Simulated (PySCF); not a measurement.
C5H7F3O: single-point calculation

C5H7F3O, SMILES O=C(CCF)CC(F)F, computed with B3LYP/def2-SVP single-point energy, IEF-PCM chloroform (PySCF 2.14.0).

The geometry comes from this level: GFN2-xTB.

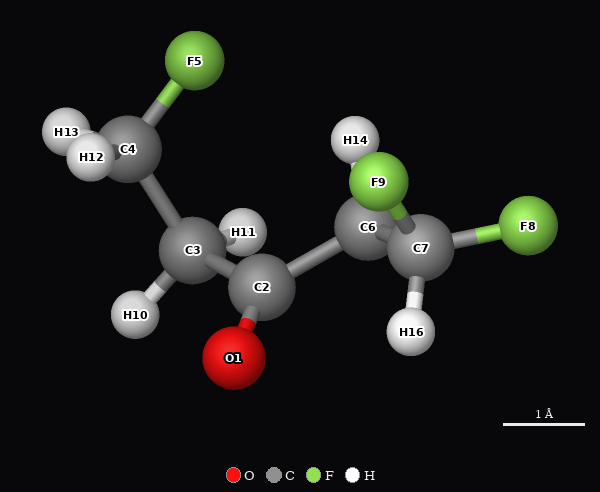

*The input geometry (ball-and-stick view, seen at a tilt; atoms are numbered from 1 in the order of the input).*

Bond lengths as drawn: C–C 1.51 to 1.53 Å, C–F 1.35 to 1.37 Å, C–H 1.09 to 1.10 Å and C–O 1.20 Å.

Input
```
{"job": {"xc": "B3LYP", "basis": "def2-SVP", "solvent": "chloroform", "kind": "sp"}, "charge": 0, "multiplicity": 1}
O      0.615364    -1.478303    -0.888706
C      0.118865    -0.445963    -0.525832
C     -1.366860    -0.169131    -0.660195
C     -2.087262    -0.460755     0.657896
F     -1.811083     0.516168     1.580386
C      0.912054     0.675689     0.112867
C      2.305883     0.221409     0.522737
F      3.134546     1.286754     0.655962
F      2.275287    -0.384589     1.731820
H     -1.778614    -0.829181    -1.423817
H     -1.541003     0.871825    -0.934167
H     -1.765118    -1.412328     1.091250
H     -3.172089    -0.456810     0.515561
H      0.381923     1.063125     0.985814
H      1.011723     1.488940    -0.610483
H      2.758785    -0.477905    -0.196248
```

The first line tells a small driver script what to run in PySCF; the rest is the geometry in Å.

Machine: 1 CPU thread, shared host.

Run as:
```bash
OMP_NUM_THREADS=1 python <driver script> task.json out
```

Output
```
coarse grid: 14120 points
cycle   1  E = -568.7447378014  dE =  1.169e+00  |g| = 1.129e+00  |ddm| = 4.148e+00
cycle   2  E = -568.2085571894  dE =  5.362e-01  |g| = 2.032e+00  |ddm| = 3.630e+00
cycle   3  E = -568.9577704911  dE = -7.492e-01  |g| = 2.797e-01  |ddm| = 2.772e+00
cycle   4  E = -568.9727624159  dE = -1.499e-02  |g| = 8.443e-02  |ddm| = 2.995e-01
cycle   5  E = -568.9739114217  dE = -1.149e-03  |g| = 2.254e-02  |ddm| = 8.048e-02
cycle   6  E = -568.9740213476  dE = -1.099e-04  |g| = 4.881e-03  |ddm| = 2.610e-02
cycle   7  E = -568.9740258833  dE = -4.536e-06  |g| = 1.093e-03  |ddm| = 4.779e-03
final grid: 139664 points
cycle   8  E = -569.0661930956  dE = -4.144e-05  |g| = 7.451e-03  |ddm| = 3.000e-02
cycle   9  E = -569.0661734958  dE =  1.960e-05  |g| = 1.262e-02  |ddm| = 1.714e-02
cycle  10  E = -569.0662037523  dE = -3.026e-05  |g| = 1.773e-03  |ddm| = 1.200e-02
cycle  11  E = -569.0662043409  dE = -5.886e-07  |g| = 2.597e-04  |ddm| = 1.834e-03
cycle  12  E = -569.0662043503  dE = -9.448e-09  |g| = 1.123e-04  |ddm| = 2.949e-04
cycle  13  E = -569.0662043528  dE = -2.435e-09  |g| = 1.508e-05  |ddm| = 1.084e-04
cycle  14  E = -569.0662043528  dE = -4.547e-11  |g| = 4.724e-06  |ddm| = 2.077e-05
```

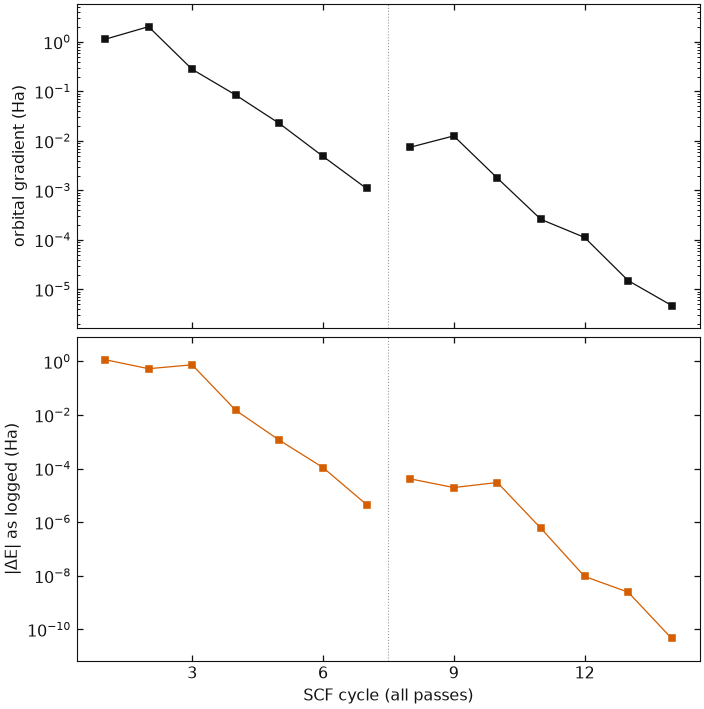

*Convergence of the self-consistent field: orbital gradient and size of the energy change against the SCF cycle. The dotted line marks the change from a coarse to the final integration grid.*

The first 7 cycles use a coarse grid, the final grid takes over at cycle 8, and the field converges after 14 cycles in all.

```
converged SCF energy = -569.0662043528
```

Key numbers

```tsv
quantity	value
outcome	converged
total energy	−569.066204 hartree
HOMO	−7.24 eV
LUMO	−0.86 eV
dipole moment	4.09 D
wall time	7.8 s
peak memory	0.64 GiB
```

Hardware used: one thread of Intel Xeon 6975P-C. The machine was shared with other jobs.
